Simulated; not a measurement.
**CsPbCl3 in I4/mcm, a phase reached by a soft mode: following an unstable mode**

Which phase does CsPbCl3 in I4/mcm, a phase reached by a soft mode fall into along its unstable mode, and how much energy does it gain?

Main program and level: unnamed code; DFT PBE, scalar-relativistic, plane waves, PAW; PAW set soft_1.

The structure was built from a prototype and need not be the compound's stable phase.

**1. Set-up**

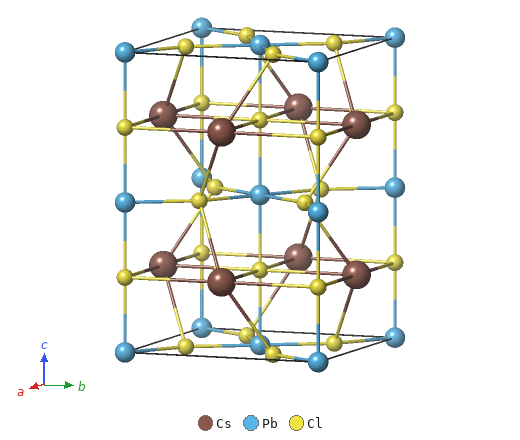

The cell as given, slightly off an axis (caesium brown, lead blue, chlorine yellow). This picture shows the conventional cell, with its axes. Some periodic images of atoms are drawn too.

**2. Modes at Γ**

This phase was reached earlier by freezing in an unstable mode of a structure of higher symmetry and relaxing. Its zone-centre modes can show that it is still unstable.

input.yaml reads:

```yaml
crystal:
  lattice:
    - [-3.9836070604, 3.9836070604, 5.797659647]
    - [3.9836070604, -3.9836070604, 5.797659647]
    - [3.9836070604, 3.9836070604, -5.797659647]
  atoms:
    - { symbol: Cs, position: [0.75, 0.25, 0.5] }
    - { symbol: Cs, position: [0.25, 0.75, 0.5] }
    - { symbol: Pb, position: [0.0, 0.0, 0.0] }
    - { symbol: Pb, position: [0.5, 0.5, 0.0] }
    - { symbol: Cl, position: [0.8088593284, 0.3088593284, 0.1177186568] }
    - { symbol: Cl, position: [0.1911406716, 0.6911406716, 0.8822813432] }
    - { symbol: Cl, position: [0.75, 0.75, 0.0] }
    - { symbol: Cl, position: [0.25, 0.25, 0.0] }
    - { symbol: Cl, position: [0.3088593284, 0.1911406716, 0.5] }
    - { symbol: Cl, position: [0.6911406716, 0.8088593284, 0.5] }
kpoints:
  mp_grid: { grid: [6, 6, 6] }
hamiltonian:
  xc: pbe
  pseudopotentials: { kind: paw, paw: { folder: soft_1 } }
scf:
  occupations: { method: fixed }
output:
  eigenvalues: true
phonons:
  method: dfpt
  dielectric: true
  rigid_motions: translations
```

Launch:

```bash
dft run input.yaml --threads 8 --pin off --max-ram 16384MiB --backend cpu --events-out ev --progress --plain --runs-dir out
```

Numbers of over 12 decimals in the logs are rounded to 6 here.

Log:

```text
Engine: dft, aarch64-unknown-linux-gnu
Pseudopotentials: kind: paw
Pseudopotential: Cs, paw, valence charge 9, recommended cutoff 420 eV (normal), soft_1/Cs.paw
Pseudopotential: Pb, paw, valence charge 14, recommended cutoff 420 eV (normal), soft_1/Pb.paw
Pseudopotential: Cl, paw, valence charge 7, recommended cutoff 420 eV (normal), soft_1/Cl.paw
Functional definition: PBE
  parameter kappa = 0.804
  parameter beta = 0.066725
  exchange = pbe_x(kappa = kappa, mu = beta*pi^2/3)
  correlation = pbe_c(beta = beta)
Crystal: 10 atoms, lattice volume = 368.015 Å³
Basis set: ecut = 420 eV, 7207 PW (Γ), exchange–correlation on 120×120×120 points (8 copies of the dense FFT grid, shifted against one another)
Bands: 54, of which v1, the nominal top of the filled ones, is band 44 counted from 1 (43 counted from 0)
Symmetry: 16 space group operations
k-points: 112 of 216 (irreducible under 1 space group operation, time reversal used)
Non-local potential: Cs, projectors of the file, l = 0: 3, l = 1: 2, l = 2: 2, l = 3: 2
Non-local potential: Pb, projectors of the file, l = 0: 2, l = 1: 2, l = 2: 2, l = 3: 1
Non-local potential: Cl, projectors of the file, l = 0: 2, l = 1: 2, l = 2: 1
PAW form: soft (Blöchl's): semilocal exchange-correlation on the pseudo side does not see the compensation charge
PAW one-centre angular grid: Cs, 194 points (default); XC on 64 Gauss nodes
PAW one-centre angular grid: Pb, 590 points (default); XC on 64 Gauss nodes
PAW one-centre angular grid: Cl, 110 points (default); XC on 64 Gauss nodes
Initial density: superposition of atomic densities (chi_scale 0.1, normalization cell, long waves kept (reshape's long-wave potential 0.01 eV rms))
Initial wavefunctions: pseudopotential atomic-orbital guess
Functional: x = pbe(κ = 0.804, μ = 0.219515), c = pbe(β = 0.066725)
SCF iter   1: F=—  HF=-41654.210116 eV  |F-HF|=—  |Δ(HF+E_count)|=         —  Δρ=2.31e-2  dr2=4.75e0  ethr=3.10e-3  ⟨swp⟩=6.3  Hψ=22925  notcnv=0  defer=756
preconditioner: auto → Resta (q_TF=auto, 2.149 Å⁻¹)  ε∞=2.9  [insulator: Δε(μ)=2.217 eV  Ē_g=12.749 eV  n_scr=58 (ndim 8)  ℏωp=17.7 eV  f_vac=0.016  ε∞_Penn≈2.9]
SCF iter   2: F=—  HF=-41652.651658 eV  |F-HF|=—  |Δ(HF+E_count)|=    1.56e0  Δρ=1.14e-2  dr2=1.57e0  ethr=3.10e-3  ⟨swp⟩=3.6  Hψ=11398  notcnv=0  defer=784
SCF iter   3: F=—  HF=-41651.932881 eV  |F-HF|=—  |Δ(HF+E_count)|=   7.19e-1  Δρ=3.08e-3  dr2=7.39e-2  ethr=1.79e-3  ⟨swp⟩=4.1  Hψ=11694  notcnv=0  defer=852
SCF iter   4: F=—  HF=-41651.917758 eV  |F-HF|=—  |Δ(HF+E_count)|=   1.51e-2  Δρ=1.16e-3  dr2=6.96e-3  ethr=8.40e-5  ⟨swp⟩=3.4  Hψ=11011  notcnv=0  defer=850
SCF iter   5: F=—  HF=-41651.920005 eV  |F-HF|=—  |Δ(HF+E_count)|=   2.25e-3  Δρ=2.05e-4  dr2=1.66e-4  ethr=7.91e-6  ⟨swp⟩=3.6  Hψ=9233  notcnv=0  defer=894
SCF iter   6: F=—  HF=-41651.920254 eV  |F-HF|=—  |Δ(HF+E_count)|=   2.49e-4  Δρ=3.77e-5  dr2=6.64e-6  ethr=1.89e-7  ⟨swp⟩=2.0  Hψ=10486  notcnv=0  defer=888
SCF iter   7: F=—  HF=-41651.920184 eV  |F-HF|=—  |Δ(HF+E_count)|=   7.09e-5  Δρ=1.18e-5  dr2=5.51e-7  ethr=7.55e-9  ⟨swp⟩=2.0  Hψ=10720  notcnv=0  defer=824
SCF iter   8: F=—  HF=-41651.920184 eV  |F-HF|=—  |Δ(HF+E_count)|=   6.22e-7  Δρ=2.35e-6  dr2=3.45e-8  ethr=6.26e-10  ⟨swp⟩=2.0  Hψ=10311  notcnv=0  defer=824
SCF iter   9: F=—  HF=-41651.920184 eV  |F-HF|=—  |Δ(HF+E_count)|=   4.23e-8  Δρ=8.96e-7  dr2=5.17e-9  ethr=3.92e-11  ⟨swp⟩=2.0  Hψ=8915  notcnv=0  defer=824
SCF iter  10: F=—  HF=-41651.920184 eV  |F-HF|=—  |Δ(HF+E_count)|=   3.61e-9  Δρ=3.15e-7  dr2=5.62e-10  ethr=5.88e-12  ⟨swp⟩=2.0  Hψ=9191  notcnv=0  defer=824
SCF iter  11: F=-41651.920184 eV  HF=-41651.920184 eV  |F-HF|=2.91e-11  |Δ(HF+E_count)|=  1.53e-10  Δρ=5.55e-8  dr2=1.89e-11  ethr=1.00e-12  ⟨swp⟩=22.1  Hψ=51086  notcnv=0
SCF 1 converged in 11 iterations: F = -41651.920184 eV  dr2 = 1.89e-11
  greatest PAW one-centre occupation: 0.983 electrons in one spin orbital (limit 2), on the Pb atom at site 2 (counted from 0), in its partial waves of l = 2
NSCF: frozen V_eff on 4 k-points
DFPT response loops at Γ: preconditioner auto → Resta (q_TF=auto, 2.149 Å⁻¹)  ε∞=5.0 (no band partly filled); β = 1.00, the filter's whole step (`scf.mixing.beta` (0.50) is not read by the response loops at its default; to damp them type it under 1.00, their step now; it binds the ground state too); Broyden in place of MSR1
── the response to a field inside a basis, on 6×6×6 k-points: an SCF that follows is theirs, and a resumed run solves both again ──
Bands: 45, of which v1, the nominal top of the filled ones, is band 44 counted from 1 (43 counted from 0)
k-points: 28 of 216
Initial density: handed on by an earlier stage of this run
Initial wavefunctions: pseudopotential atomic-orbital guess (no wavefunctions were taken with the density)
Eigensolver: Dense (28 Hₖ)
SCF iter   1: F=—  HF=-41651.520092 eV  |F-HF|=—  |Δ(HF+E_count)|=         —  Δρ=4.08e-4  dr2=2.42e-4  ethr=1.00e-1
preconditioner: auto → Resta (q_TF=auto, 2.149 Å⁻¹)  ε∞=3.5  [insulator: Δε(μ)=2.560 eV  Ē_g=11.194 eV  n_scr=58 (ndim 8)  ℏωp=17.7 eV  f_vac=0.095  ε∞_Penn≈3.5]
SCF iter   2: F=—  HF=-41651.520182 eV  |F-HF|=—  |Δ(HF+E_count)|=   9.00e-5  Δρ=2.19e-4  dr2=8.39e-5  ethr=2.74e-7
SCF iter   3: F=—  HF=-41651.520225 eV  |F-HF|=—  |Δ(HF+E_count)|=   4.24e-5  Δρ=2.23e-5  dr2=2.19e-6  ethr=9.54e-8
SCF iter   4: F=—  HF=-41651.520226 eV  |F-HF|=—  |Δ(HF+E_count)|=   1.36e-6  Δρ=7.46e-6  dr2=2.96e-7  ethr=2.49e-9
SCF iter   5: F=-41651.520226 eV  HF=-41651.520226 eV  |F-HF|=5.43e-9  |Δ(HF+E_count)|=   4.57e-7  Δρ=1.10e-6  dr2=9.58e-9  ethr=3.36e-10
SCF 1 converged in 5 iterations: F = -41651.520226 eV  dr2 = 9.58e-9
  greatest PAW one-centre occupation: 0.982 electrons in one spin orbital (limit 2), on the Pb atom at site 3 (counted from 0), in its partial waves of l = 2
DFPT response loops at Γ: preconditioner auto → Resta (q_TF=auto, 2.149 Å⁻¹)  ε∞=4.8 (no band partly filled); β = 1.00, the filter's whole step (`scf.mixing.beta` (0.50) is not read by the response loops at its default; to damp them type it under 1.00, their step now; it binds the ground state too); Broyden in place of MSR1
SCF converged after 11 iterations
Free energy (F): -41651.920184 eV
Harris-Foulkes:  -41651.920184 eV  (|F-HF|=2.91e-11)
Internal energy: -41651.920184 eV  (E = F + TS)
E sigma→0 (E₀):  -41651.920184 eV
Fermi energy:    3.035115 eV
--- Per-component energies (eV) ---
  E_band       = -500.815671
  E_kinetic    = 1784.357252
  E_local      = -5210.020853  (includes V_loc(G=0)·N_el)
  E_nonlocal   = 842.879637
  E_hartree    = 1946.670271
  E_xc         = -1419.119721
  E_vxc        = -1253.568683  (∫ρ·V_xc dr)
  E_paw        = -34854.009439  (= ΣΔE_a)
  E_vpaw       = -557.804281  (= ΣTr[D̂ρ^β])
  E_aug_tail   = 0.000631  (compensation charges beyond the density's cutoff)
  E_ewald      = -4742.677962
  E_smearing   = -0.000000  (= −TS)
  E_closure    = -0.000000  (closes the sum)
  Σ components = -41651.920184   (vs F -41651.920184, Δ=0.00e0)
--- Band table (eV; the first three rows and the last of 112) ---
  k-point 0: bands = [... 40 lower, 1.4368, 1.4576, 1.4576, 3.0351, 5.4333, 5.6453, 5.6453, 7.2261, ... 6 higher]
  k-point 1: bands = [... 40 lower, 1.3767, 1.4631, 1.4970, 2.7575, 5.5357, 5.7184, 6.3059, 7.4526, ... 6 higher]
  k-point 2: bands = [... 40 lower, 1.2654, 1.4714, 1.5115, 2.4801, 5.7427, 5.8837, 6.9209, 7.4543, ... 6 higher]
  k-point 111: bands = [... 40 lower, 1.2939, 1.3796, 1.8977, 2.4112, 6.0050, 6.0050, 6.2270, 8.1758, ... 6 higher]
--- Phonons (Γ-DFPT): 8 representative perturbations + reference, on 112 of 216 k-points (Σ response iterations 26) ---
  k mesh reduced under 1 symmetry operation, with k and −k counted as one. Each operation leaves every solved perturbation unchanged. A smaller set is not considered because the run solves the response to a homogeneous field
  ASR residual: 5.955e-5 → 0.000e0 eV/Å²; symmetrization residual: 2.701e-5 eV/Å²
  ASR residual per site (eV/Å²): 3.57e-5 3.57e-5 5.96e-5 5.96e-5 3.27e-5 3.27e-5 3.75e-5 3.75e-5 3.27e-5 3.27e-5
  Γ frequencies (cm⁻¹): -15.60 -15.60 0.00 0.00 0.00 28.48 28.48 41.64 41.64 46.22 46.61 52.64 52.64 60.94 60.94 70.81 72.22 75.39 87.02 91.85 91.85 92.09 92.18 92.18 95.66 95.66 103.38 181.24 181.55 233.81
  ε∞ (high-frequency dielectric tensor):
        3.555747    -0.000000     0.000000
       -0.000000     3.555747     0.000000
        0.000000     0.000000     3.760010
  softest optical mode at Γ: -15.60 cm⁻¹; the repairs (sum rule, projections) moved no ω² at Γ by more than (2.58 cm⁻¹)²
  Born effective charges Z* (e; rows j = field, columns β = displacement):
    site 0:
         1.24721   -0.00000    0.00000
         0.00000    1.24721    0.00000
        -0.00000   -0.00000    1.40132
    site 1:
         1.24721   -0.00000    0.00000
         0.00000    1.24721    0.00000
         0.00000   -0.00000    1.40132
    site 2:
         3.69989    0.37915   -0.00000
        -0.37915    3.69989   -0.00000
         0.00000    0.00000    3.79189
    site 3:
         3.69989   -0.37915   -0.00000
         0.37915    3.69989   -0.00000
        -0.00000    0.00000    3.79189
    site 4:
        -2.09032    1.28859   -0.00000
         1.28859   -2.09032    0.00000
         0.00000    0.00000   -0.79333
    site 5:
        -2.09032    1.28859    0.00000
         1.28859   -2.09032    0.00000
         0.00000   -0.00000   -0.79333
    site 6:
        -0.76647   -0.00000   -0.00000
         0.00000   -0.76647    0.00000
        -0.00000   -0.00000   -3.60654
    site 7:
        -0.76647   -0.00000    0.00000
         0.00000   -0.76647    0.00000
         0.00000   -0.00000   -3.60654
    site 8:
        -2.09032   -1.28859    0.00000
        -1.28859   -2.09032   -0.00000
         0.00000   -0.00000   -0.79333
    site 9:
        -2.09032   -1.28859   -0.00000
        -1.28859   -2.09032    0.00000
        -0.00000   -0.00000   -0.79333
  Z* charge neutrality: 2.284e-2 e pre-enforcement
  solved inside a basis spanned on kpoints, on 6×6×6 k-points, its susceptibility summed on 8×8×8: ε∞ is read to err by 1.1e-2, Z* by 2.0e-2 e (field_mesh: kpoints solves on kpoints); Z* is corrected for what the basis lacks
  optical modes at Γ without the LO–TO term, one row a degenerate level:
      ω (cm⁻¹)  modes    IR ((D/Å)²/amu)
        -15.60      2             0.0000
         28.48      2             1.5528
         41.64      2             0.0000
         46.22      1             0.0039
         46.61      1             0.0000
         52.64      2             0.5325
         60.94      2             7.7948
[...]
optical modes at Γ + LO–TO along q̂ = [1.0000, 0.0000, 0.0000]:
      ω (cm⁻¹)  modes    IR ((D/Å)²/amu)
[...]
optical modes at Γ + LO–TO along q̂ = [0.0000, 1.0000, 0.0000]:
      ω (cm⁻¹)  modes    IR ((D/Å)²/amu)
[...]
optical modes at Γ + LO–TO along q̂ = [0.0000, 0.0000, 1.0000]:
      ω (cm⁻¹)  modes    IR ((D/Å)²/amu)
[...]
70.81      1             0.0000
         72.22      1             0.0000
         82.64      1             0.0349
         87.02      1             0.0000
         91.85      2             0.0000
         92.18      2            12.2424
         95.66      2            18.0418
        103.38      1             0.0000
        181.24      1             0.0000
        181.55      1             0.0000
        204.79      1            22.4171
        233.81      1             0.0000
```

The job ended after 9.2 min (8 threads of Arm Neoverse V1, shared host; peak memory 9 GiB; 71 min of CPU time).

The column dr2 measures how far the density is from self-consistency, as an energy; F and HF (Harris–Foulkes) agree once it is small.

Numbers from this step:

```
gap on the k-mesh                                       : 2.398 eV
volume per atom                                         : 36.80 Å³
sum-rule residual before enforcement                    : 5.96e-5 eV/Å²
miss of the charge sum rule                             : 0.02284 e
estimated error of the dielectric tensor                : 0.01147
estimated error of the Born charges                     : 0.02028 e
point group                                             : 4/mmm
highest optical mode at the zone centre (no LO-TO term) : 233.8 cm⁻¹
lowest optical zone-centre mode                         : -15.6 cm⁻¹
mean high-frequency dielectric constant                 : 3.624
largest Born charge (third of the trace)                : 3.731 e
top of the zone-centre spectrum with the field          : 233.8 cm⁻¹
```

Without the LO-TO term. Patterns of degenerate modes are one choice out of their space. The modes at Γ (shares of kinetic energy by element, %) (negative means imaginary):

| mode | frequency (cm⁻¹) | symmetry | Cs % | Pb % | Cl % |
| --- | --- | --- | --- | --- | --- |
| 1 | -15.6 | Eg | 33 | 0 | 67 |
| 2 | -15.6 | Eg | 33 | 0 | 67 |
| 3 | 0.0 | acoustic | 30 | 46 | 24 |
| 4 | 0.0 | acoustic | 30 | 46 | 24 |
| 5 | 0.0 | acoustic | 30 | 46 | 24 |
| 6 | 28.5 | Eu | 61 | 14 | 24 |
| 7 | 28.5 | Eu | 61 | 14 | 24 |
| 8 | 41.6 | Eg | 67 | 0 | 33 |
| 9 | 41.6 | Eg | 67 | 0 | 33 |
| 10 | 46.2 | A2u | 61 | 38 | 2 |
| 11 | 46.6 | B2g | 100 | 0 | 0 |
| 12 | 52.6 | Eu | 9 | 13 | 78 |
| 13 | 52.6 | Eu | 9 | 13 | 78 |
| 14 | 60.9 | Eu | 0 | 44 | 55 |
| 15 | 60.9 | Eu | 0 | 44 | 55 |
| 16 | 70.8 | A1g | 0 | 0 | 100 |
| 17 | 72.2 | B1u | 0 | 0 | 100 |
| 18 | 75.4 | A2u | 10 | 13 | 78 |
| 19 | 87.0 | A1u | 0 | 100 | 0 |
| 20 | 91.8 | Eg | 0 | 0 | 100 |
| 21 | 91.8 | Eg | 0 | 0 | 100 |
| 22 | 92.1 | A2u | 0 | 3 | 97 |
| 23 | 92.2 | Eu | 0 | 24 | 76 |
| 24 | 92.2 | Eu | 0 | 24 | 76 |
| 25 | 95.7 | Eu | 0 | 58 | 42 |
| 26 | 95.7 | Eu | 0 | 58 | 42 |
| 27 | 103.4 | B2g | 0 | 0 | 100 |
| 28 | 181.2 | A2g | 0 | 0 | 100 |
| 29 | 181.6 | B1g | 0 | 0 | 100 |
| 30 | 233.8 | A2g | 0 | 0 | 100 |

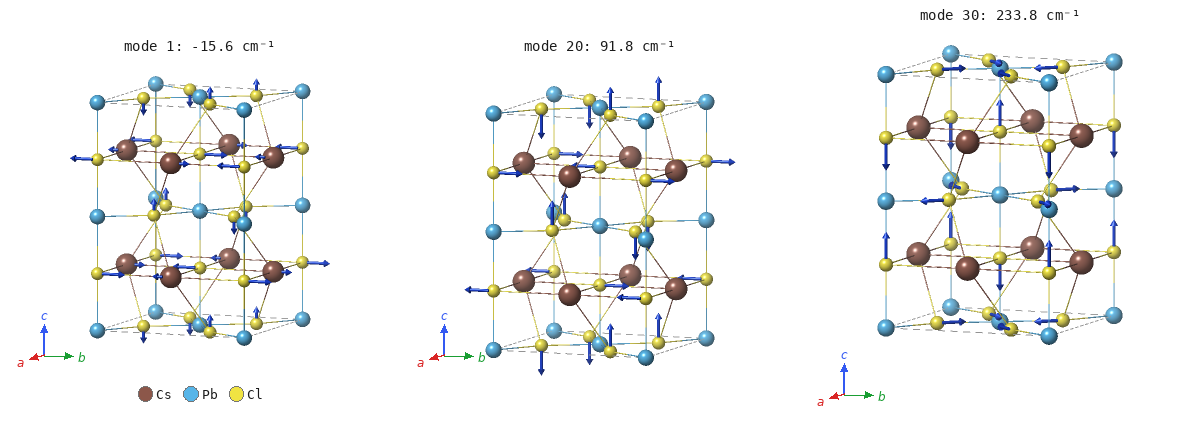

Displacement patterns of modes 1, 20 and 30 at Γ; arrows are exaggerated. Some periodic images of atoms are drawn too.

Before it was imposed, the acoustic sum rule was missed by 6.0e-5 eV/Å² and the charge sum rule by 0.023 e. Small misses are needed for a sound result but don't prove that mesh and cutoff are converged. The lowest optical mode is imaginary, 15.6i cm⁻¹, so the energy falls along it.

**3. The mode frozen in, largest atomic shift 0 Å**

The mode followed lies at Γ with frequency 15.6i cm⁻¹ and is 2-fold degenerate, the softest among the wavevectors solved. At small amplitude the distorted cell has space group no. 12 by a symmetry search on the positions. The undistorted cell that holds it gives the zero of energy on the same k mesh.

Edit input.yaml of step 2 so:

```diff
@@ -22,8 +22,6 @@
 scf:
-  occupations: { method: fixed }
+  occupations: { method: gaussian, width: 0.02 }
 output:
+  forces: true
+  stress: true
   eigenvalues: true
-phonons:
-  method: dfpt
-  dielectric: true
-  rigid_motions: translations
```

Log:

```text
[...]
Crystal: 10 atoms, lattice volume = 368.015 Å³
Basis set: ecut = 420 eV, 7207 PW (Γ), exchange–correlation on 120×120×120 points (8 copies of the dense FFT grid, shifted against one another)
Bands: 54, of which v1, the nominal top of the filled ones, is band 44 counted from 1 (43 counted from 0)
Symmetry: 16 space group operations
[...]
k-points: 30 of 216
[...]
k-point 0: bands = [... 40 lower, 1.4368, 1.4576, 1.4576, 3.0351, 5.4333, 5.6453, 5.6453, 7.2260, ... 3 higher]
  k-point 1: bands = [... 40 lower, 1.3767, 1.4630, 1.4970, 2.7575, 5.5358, 5.7184, 6.3059, 7.4526, ... 3 higher]
  k-point 2: bands = [... 40 lower, 1.2654, 1.4714, 1.5115, 2.4801, 5.7427, 5.8837, 6.9209, 7.4543, ... 3 higher]
  k-point 29: bands = [... 40 lower, 1.2938, 1.3796, 1.8977, 2.4112, 6.0051, 6.0051, 6.2270, 8.1758, ... 3 higher]
[key lines of the parts left out:]
SCF converged after 8 iterations
Free energy (F): -41651.920184 eV
Fermi energy:    4.234210 eV
P = ⅓ Tr σ = -0.0027 GPa (-0.027 kbar)
```

Run time: 6.2 s. Hardware: 8 threads; peak memory 1.4 GiB; 48 s of CPU time.

This step gave:

* pressure: -0.002686 GPa
* energy from the undistorted cell: 0 meV/atom

At this level the gap is 2.40 eV on the k-mesh of the self-consistent run, which can miss the band edges.

**4. The mode frozen in, largest atomic shift 0.22 Å**

The atoms are moved along the unstable eigenvector, the largest shift by 0.22 Å, with the cell fixed.

input.yaml, the sections that differ from step 3:

```yaml
crystal:
  lattice:
    - [-3.9836070604, 3.9836070604, 5.797659647]
    - [3.9836070604, -3.9836070604, 5.797659647]
    - [3.9836070604, 3.9836070604, -5.797659647]
  atoms:
    - { symbol: Cs, position: [0.7587423295, 0.2412576705, 0.5] }
    - { symbol: Cs, position: [0.2412576705, 0.7587423295, 0.5] }
    - { symbol: Pb, position: [0.0, 0.0, 0.0] }
    - { symbol: Pb, position: [0.5, 0.5, 0.0] }
    - { symbol: Cl, position: [0.8088593284, 0.3088593284, 0.1177186568] }
    - { symbol: Cl, position: [0.1911406716, 0.6911406716, 0.8822813432] }
    - { symbol: Cl, position: [0.7695254564, 0.7695254564, 0.0390509128] }
    - { symbol: Cl, position: [0.2304745436, 0.2304745436, -0.0390509128] }
    - { symbol: Cl, position: [0.3225169051, 0.2047982483, 0.5] }
    - { symbol: Cl, position: [0.6774830949, 0.7952017517, 0.5] }
# kpoints, hamiltonian, scf, output: as in step 3
```

Log:

```text
[...]
Crystal: 10 atoms, lattice volume = 368.015 Å³
Basis set: ecut = 420 eV, 7207 PW (Γ), exchange–correlation on 120×120×120 points (8 copies of the dense FFT grid, shifted against one another)
Bands: 54, of which v1, the nominal top of the filled ones, is band 44 counted from 1 (43 counted from 0)
Symmetry: 4 space group operations
[...]
k-points: 68 of 216
[...]
k-point 0: bands = [... 40 lower, 1.4103, 1.4381, 1.4628, 2.9943, 5.4245, 5.6355, 5.6355, 7.2516, ... 4 higher]
  k-point 1: bands = [... 40 lower, 1.3639, 1.4460, 1.4968, 2.7195, 5.5229, 5.7091, 6.2870, 7.4687, ... 4 higher]
  k-point 2: bands = [... 40 lower, 1.2652, 1.4580, 1.5076, 2.4422, 5.7210, 5.8782, 6.8833, 7.4247, ... 4 higher]
  k-point 67: bands = [... 40 lower, 1.2894, 1.3705, 1.8631, 2.3958, 5.9664, 5.9837, 6.2154, 8.0928, ... 4 higher]
[key lines of the parts left out:]
SCF converged after 8 iterations
Free energy (F): -41651.921397 eV
Fermi energy:    4.209409 eV
P = ⅓ Tr σ = -0.0139 GPa (-0.139 kbar)
```

Wall time 13 s (8 threads); peak memory 1.8 GiB.

Numbers from this step:

```
pressure                         : -0.01386 GPa
gap on the k-mesh                : 2.430 eV
energy from the undistorted cell : -0.121 meV/atom
```

The energy, extrapolated to zero smearing, is -0.12 meV/atom against the undistorted cell.

The run ends at a pressure of -0.01 GPa, with forces up to 0.012 eV/Å.

(Continued in part 2 of 2.)

[Logs are printed without paths, hosts, clocks, repeated set-up lines and the standing remarks that a program may print on its own settings, such as how far it seeks lower states.]

[Hosts, paths, dates, database ids (printed as entryN), source tags and the programs' standing remarks are cut or masked in the printed files.]
